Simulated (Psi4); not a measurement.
# BiH2I (SMILES [H][Bi]([H])[I]): SVWN5/def2-TZVP (core potential)

Aim: the vertical ionisation energy of BiH2I at SVWN5/def2-TZVP (core potential), from 2 runs. 

The results are computed with Psi4 1.11.

3 further runs of the same task are left out: 3 set aside as unsound or not needed.

**1. The structure to begin with**

BiH2I: 4 atoms, total charge 0, spin state singlet. As SMILES, `[H][Bi]([H])[I]`. The shape comes from GFN2-xTB, which is rough for such elements, and wasn't checked as a minimum.

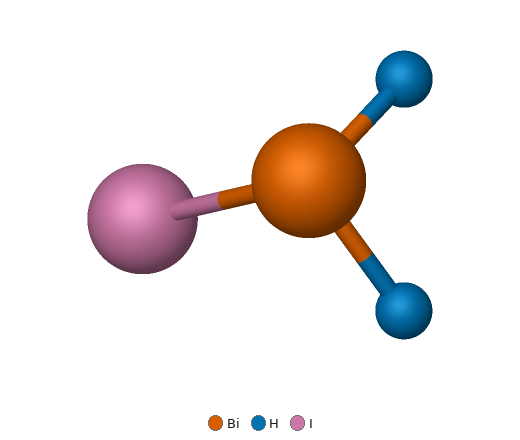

Viewed from a chosen angle; bismuth orange, hydrogen blue, iodine pink.

**2. Energy and forces at SVWN5/def2-TZVP (core potential)**

bih2i.in reads:

```
memory 1600 mb

molecule m {
  0 1
  Bi
  H 1 r2
  H 1 r3 2 a3
  I 1 r4 2 a4 3 d4

  r2 = 1.78217
  r3 = 1.782783
  a3 = 88.28438
  r4 = 2.764904
  a4 = 90.57923
  d4 = 90.61357
  units angstrom
  symmetry c1
}

set basis def2-TZVP
set reference rks
set puream true
set e_convergence 1e-09
set d_convergence 1e-08
set scf_type pk
set dft_radial_points 99
set dft_spherical_points 590

E, wfn = gradient("scf", dft_functional={"name": "SVWN5", "x_functionals": {"LDA_X": {}}, "c_functionals": {"LDA_C_VWN": {}}}, return_wfn=True)
oeprop(wfn, "MULLIKEN_CHARGES", "WIBERG_LOWDIN_INDICES", "LOWDIN_CHARGES", title="SCF")
print_variables()
```

Launch:

```
$ psi4 bih2i.in bih2i.out -n 1
```

bih2i.out:

```text
[...]
    !!!  WARNING: ECP capability is in beta. Please check occupations closely.  !!!
[...]
  Running in c1 symmetry.
[...]
  Nuclear repulsion =  131.923844366788586
[...]
  Multiplicity = 1
[...]
  Nalpha       = 25
  Nbeta        = 25
[...]
    Number of basis functions: 112
[...]
   @RKS iter   1:  -512.34341082237972   -3.12130e+00   9.70455e-03 DIIS/ADIIS
[...]
   @RKS iter  13:  -512.87189144276192   -3.41061e-13   4.03334e-09 DIIS
[...]
  @RKS Final Energy:  -512.87189144276192
   => Energetics <=
    Nuclear Repulsion Energy =            131.9238443667885861
    One-Electron Energy =               -1155.4564652844769626
    Two-Electron Energy =                 549.9958058268728109
    DFT Exchange-Correlation Energy =     -39.3350763519462987
    Empirical Dispersion Energy =           0.0000000000000000
    VV10 Nonlocal Energy =                  0.0000000000000000
    Total Energy =                       -512.8718914427619211
[...]
 Multipole Moments:
 ------------------------------------------------------------------------------------
     Multipole            Electronic (a.u.)      Nuclear  (a.u.)        Total (a.u.)
 ------------------------------------------------------------------------------------
 L = 1.  Multiply by 2.5417464519 to convert [e a0] to [Debye]
 Dipole X            :        -33.5192730           32.5039000           -1.0153730
 Dipole Y            :         -2.6471956            2.5171788           -0.1300168
 Dipole Z            :         -2.7571235            2.6227636           -0.1343599
 Magnitude           :                                                    1.0324433
[...]
  -Total Gradient:
     Atom            X                  Y                   Z
    ------   -----------------  -----------------  -----------------
       1        0.001490447185     0.002270728439     0.002466393676
       2        0.001856675522     0.000367885319    -0.004003431383
       3        0.001827010162    -0.003870285191     0.000253720402
       4       -0.005193558897     0.001225263559     0.001276357311
[...]
  Mulliken Charges: (a.u.)
   Center  Symbol    Alpha    Beta     Spin     Total
       1    BI    11.38941 11.38941  0.00000  0.22119
       2     H     0.49764  0.49764  0.00000  0.00473
       3     H     0.49770  0.49770  0.00000  0.00461
       4     I    12.61526 12.61526  0.00000 -0.23052
   Total alpha = 25.00000, Total beta = 25.00000, Total charge = -0.00000
  Lowdin Charges: (a.u.)
   Center  Symbol    Alpha    Beta     Spin     Total
       1    BI    11.43954 11.43954  0.00000  0.12091
       2     H     0.50866  0.50866  0.00000 -0.01732
[...]
```

It took 34 s on 1 thread of Intel Xeon Platinum 8259CL at 2.50GHz (Skylake/Cascade Lake), shared host; peak memory 0.6 GiB.

**3. The doublet cation, same level**

calc.inp reads:

```
memory 1600 MB

molecule {
  1 2
  Bi     0.19857242     0.36490611     1.71694847
  H      2.92340631     0.30983950    -0.26153810
  H     -1.09949935     2.72371896    -0.30813874
  I     -2.02246049    -3.39846457    -1.14727163
  units bohr
  symmetry c1
}

set {
  basis                def2-TZVP
  reference            uks
  puream               true
  e_convergence        1e-09
  d_convergence        1e-08
  scf_type             pk
  dft_radial_points    99
  dft_spherical_points 590
  maxiter              200
}

energy_value, wavefunction = gradient("scf", dft_functional={"name": "SVWN5", "x_functionals": {"LDA_X": {}}, "c_functionals": {"LDA_C_VWN": {}}}, return_wfn=True)
print_variables()
```

Launch:

```
$ psi4 -i calc.inp -o calc.out -n 1
```

calc.out:

```text
[...]
    !!!  WARNING: ECP capability is in beta. Please check occupations closely.  !!!
[...]
  Running in c1 symmetry.
[...]
  Nuclear repulsion =  131.923837683632826
[...]
  Multiplicity = 2
[...]
  Nalpha       = 25
  Nbeta        = 24
[...]
    Number of basis functions: 112
[...]
   @UKS iter   1:  -512.15535882292511   -2.93872e+00   8.61975e-03 ADIIS/DIIS
[...]
   @UKS iter  18:  -512.53463309027484   -5.79803e-12   1.74308e-09 DIIS
[...]
   @S^2 Observed:                7.513662642E-01
[...]
    Orbital Energies [Eh]
    ---------------------
    Alpha Occupied:
       1A     -6.834687     2A     -6.013349     3A     -4.904466
       4A     -4.899873     5A     -4.890769     6A     -3.787971
       7A     -3.782209     8A     -3.781710     9A     -2.053137
      10A     -2.052696    11A     -2.045113    12A     -2.041296
      13A     -2.039855    14A     -1.229957    15A     -1.224999
      16A     -1.224864    17A     -1.223866    18A     -1.219385
      19A     -0.888798    20A     -0.793395    21A     -0.527101
      22A     -0.521149    23A     -0.502398    24A     -0.465865
      25A     -0.457763
    Alpha Virtual:
[...]
  @UKS Final Energy:  -512.53463309027484
   => Energetics <=
    Nuclear Repulsion Energy =            131.9238376836328257
    One-Electron Energy =               -1143.9128035732319404
    Two-Electron Energy =                 538.5094648604514305
    DFT Exchange-Correlation Energy =     -39.0551320611272601
    Empirical Dispersion Energy =           0.0000000000000000
    VV10 Nonlocal Energy =                  0.0000000000000000
    Total Energy =                       -512.5346330902748377
[...]
 Multipole Moments:
 ------------------------------------------------------------------------------------
     Multipole            Electronic (a.u.)      Nuclear  (a.u.)        Total (a.u.)
 ------------------------------------------------------------------------------------
 L = 1.  Multiply by 2.5417464519 to convert [e a0] to [Debye]
 Dipole X            :         12.7386789          -12.6044395            0.1342394
 Dipole Y            :         21.6794813          -21.4540835            0.2253978
 Dipole Z            :         21.3024173          -21.2266149            0.0758025
 Magnitude           :                                                    0.2730758
[...]
  -Total Gradient:
     Atom            X                  Y                   Z
    ------   -----------------  -----------------  -----------------
       1       -0.000786222505    -0.001431702889     0.002860152618
       2       -0.006674162145     0.004329576077    -0.001495412976
       3        0.006939222691    -0.003746570983    -0.001410618795
       4        0.000526554383     0.000858510589     0.000063926517
[...]
```

It took 44 s on 1 thread of Intel Xeon Platinum 8259CL at 2.50GHz (Skylake/Cascade Lake), shared host; peak memory 0.6 GiB.

**4. Outcome**

At SVWN5/def2-TZVP (core potential):

```
                                          quantity          value
                       singlet BiH2I: total energy  -512.87189 Eh
                      singlet BiH2I: dipole moment         2.62 D
                        singlet BiH2I: HOMO energy       -6.21 eV
                        singlet BiH2I: LUMO energy       -2.96 eV
                      singlet BiH2I: HOMO–LUMO gap        3.25 eV
           singlet BiH2I: largest force on an atom     0.282 eV/Å
                      doublet cation: total energy  -512.53463 Eh
doublet cation: HOMO energy (highest over α and β)      -12.23 eV
 doublet cation: LUMO energy (lowest over α and β)      -12.11 eV
                              doublet cation: ⟨S²⟩          0.751
          doublet cation: largest force on an atom     0.416 eV/Å
vertical ionisation energy (to the doublet cation)       9.177 eV
```

What this shows: Removing an electron at fixed nuclei costs 9.18 eV (885 kJ/mol). The largest force (singlet BiH2I) is 0.28 eV/Å: the shape isn't a stationary point for this species at this level. The negative HOMO energy of the first species, 6.21 eV, lies 2.96 eV below that difference. Mulliken charges (singlet BiH2I) run from -0.23 on I4 to +0.22 on Bi1; they depend strongly on the basis.
